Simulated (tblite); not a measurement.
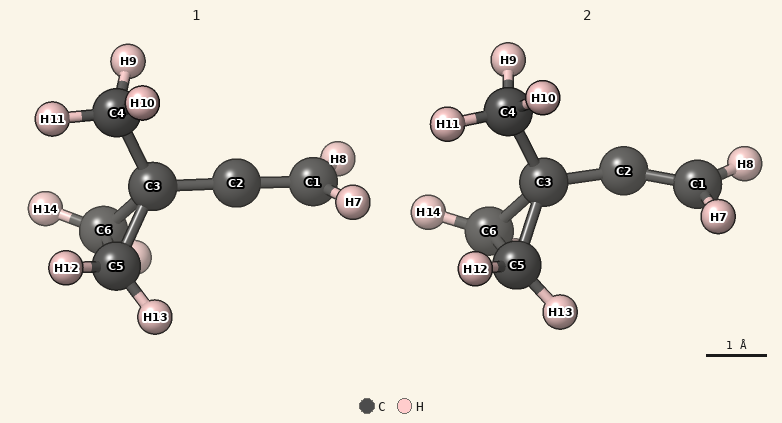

Two geometries of C6H9 (multiplicity 2), drawn at one scale. One is the start of a relaxation, the other its converged end. The picture is a ball-and-stick view, seen at a tilt.

The calculation used GFN2-xTB geometry optimisation, gas phase in tblite. 

Q: Which of the two is the end point?

A: Structure 2 is the relaxed one. Over 97 geometry steps the energy falls by 13.3 kJ/mol. The atom that moves furthest after the best rigid fit is an H atom (0.54 Å). By element the largest moves are H 0.54 Å, C 0.42 Å. Near-neighbour distances that change, for instance: C–C 1.511 → 1.493 Å, C–C 1.310 → 1.294 Å, C–C 1.517 → 1.529 Å, C–H 1.098 → 1.089 Å. Bond angles that change, for instance: C–C–C 178.7° → 145.5°, H–C–H 119.0° → 114.0°, C–C–H 120.5° → 123.9°. Cost: 0.35 s on 1 thread of Arm Neoverse V2, with other jobs on the host.
